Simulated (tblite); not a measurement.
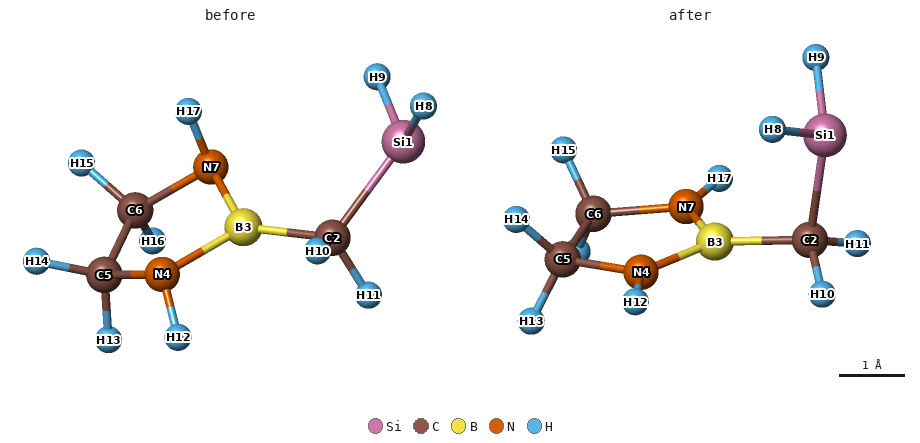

The structure of C₃H₁₀BN₂Si (multiplicity 2) before (left) and after (right) a relaxation, at one scale.

Style: ball-and-stick. Shown at a tilt.

These are results of tblite 0.8.0, GFN2-xTB geometry optimisation, gas phase, not measurements. 

**What changed between the two?**

H17 moves most after the best rigid fit: 2.22 Å. By element the largest moves are H 2.22 Å, Si 0.89 Å, N 0.76 Å, C 0.47 Å, B 0.37 Å. Some distances before and after: B3–N4 1.529 → 1.407 Å, B3–N7 1.515 → 1.407 Å, N7–H17 1.059 → 1.003 Å, Si1–C2 1.851 → 1.897 Å. Among the angles between lasting bonds that change: B3–N7–H17 105.5° → 130.2°, B3–N4–H12 109.6° → 130.2°, C6–N7–H17 107.2° → 117.3°. Among other motions, torsion angles change about C2–B3 by about 65°, Si1–C2 by about 55°. The energy falls by 141.1 kJ/mol in 202 geometry steps.

The GFN2-xTB geometry optimisation behind this (17 atoms in its input) needed 1.1 s on one thread of Arm Neoverse V2, with a peak memory of 0.18 GiB. The host was shared with other jobs.
